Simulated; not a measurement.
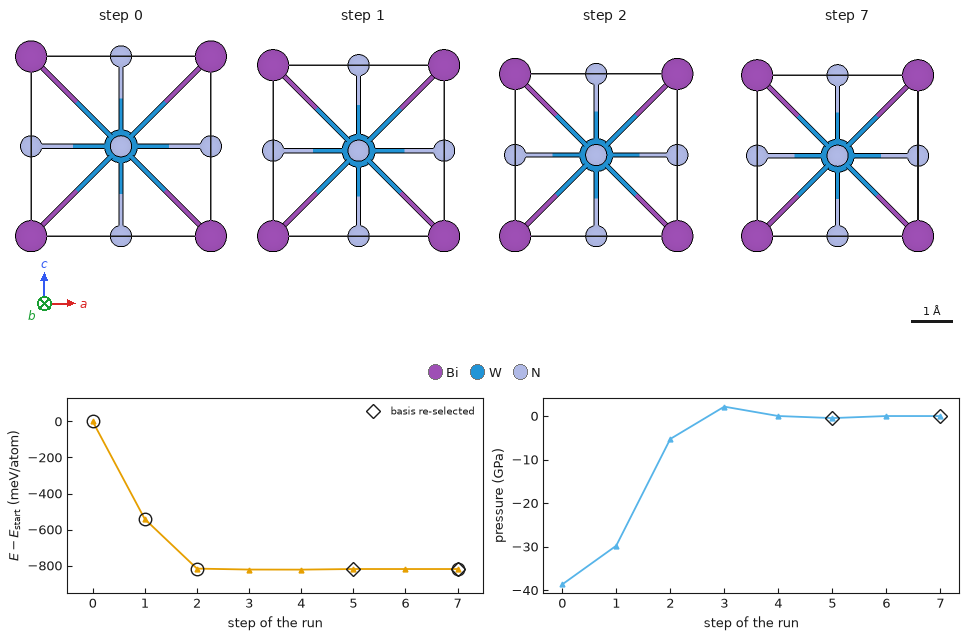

Frames of a relaxation of a crystal of BiWN3 (built on the KZnF3-221 type type), marked on the history of the run. A ball-and-stick model of the cell of the calculation, seen along the b axis.

Method: DFT, PBEsol, plane waves, PAW. (plane-wave cutoff 420 eV; k-point mesh 6 × 6 × 6; occupations fermi dirac; smearing width 0.03 eV; no spin polarisation; cell and atoms relaxed; force threshold 0.01 eV/Å; at most 120 steps)

What happens along the run?

After 5 accepted moves (7 points after the start) the energy has fallen by 819 meV per atom. All forces vanish by symmetry, so only the cell relaxes. The pressure goes from −38.67 to 0.00 GPa. At 2 points the geometry stayed and the basis and grid were re-selected for the new cell (energy shift of 3.4 meV per atom at most each time). The atoms keep their places relative to the cell (all moves are under 0.005 Å). The volume changes by −28.3 %, with a = b = c 4.443 → 3.978 Å (−10.5 %). Near-neighbour distances that change, for instance: Bi–W 3.848 → 3.445 Å, N–W 2.222 → 1.989 Å. The space group stays Pm-3m (No. 221). Cost: 35 s on 2 threads of Intel(R) Xeon(R) Processor @ 2.50GHz (Skylake/Cascade Lake), with other jobs on the host, peak memory 0.42 GiB. Energy changes below include the shifts from bases selected anew. From step 0 to 1: volume −13.9 %, energy −542 meV per atom. From step 1 to 2: volume −14.6 %, energy −275 meV per atom. From step 2 to 7: volume −2.4 %, energy −2.3 meV per atom.
